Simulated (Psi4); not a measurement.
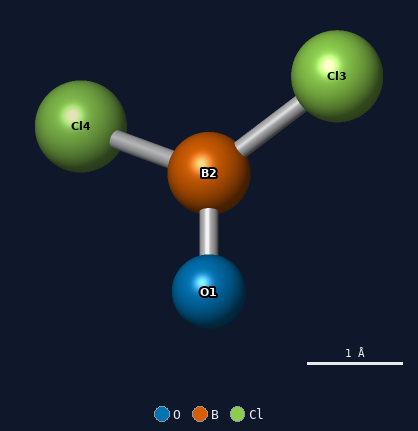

**Figure 1.** The structure as given in the input (ball-and-stick view, seen at a tilt; atoms are numbered from 1 in the order of the input). Bond lengths as drawn: B–Cl 1.74 Å and B–O 1.33 Å.

**BCl2O (charge −1): single-point calculation**

- system: BCl2O, charge −1
- method: SOS-MP2/pcseg-3, UHF (Psi4 1.11)

The run did not end well. The geometry is that of the parent species in another charge or spin state. The geometry comes from this level: PBE0-D4/def2-TZVP.

**Input (job.json)**
```
{
 "schema_name": "qcschema_input",
 "schema_version": 1,
 "molecule": {
  "schema_name": "qcschema_molecule",
  "schema_version": 2,
  "symbols": ["O", "B", "Cl", "Cl"],
  "geometry": [0.30103337, -2.21683772, -1.47417535, 0.04062911, -0.14305227, -0.08636048, -2.8614233, 0.35489057, 1.39423993, 2.62464061, 1.89142688, 0.12793446],
  "molecular_charge": -1,
  "molecular_multiplicity": 1
 },
 "driver": "energy",
 "model": {
  "method": "sos-mp2",
  "basis": "pcseg-3"
 },
 "keywords": {
  "reference": "uhf",
  "freeze_core": true,
  "mp2_type": "df"
 }
}
```

Launch command:
```bash
psi4 --qcschema job.json -n 1 --memory 1600MB
```

**File result.json**
```
{
 "driver": "energy",
 "model": {
  "method": "sos-mp2",
  "basis": "pcseg-3"
 }
}
```

**Outcome**

```csv
quantity,value
outcome,stopped at the time limit
hardware,"1 thread of AMD EPYC (Zen 3), 64 GiB of memory available, shared host"
wall time,6.8 min
peak memory,1.7 GiB
```

**Diagnosis**

The run was cut off by its time limit, so the output is incomplete.
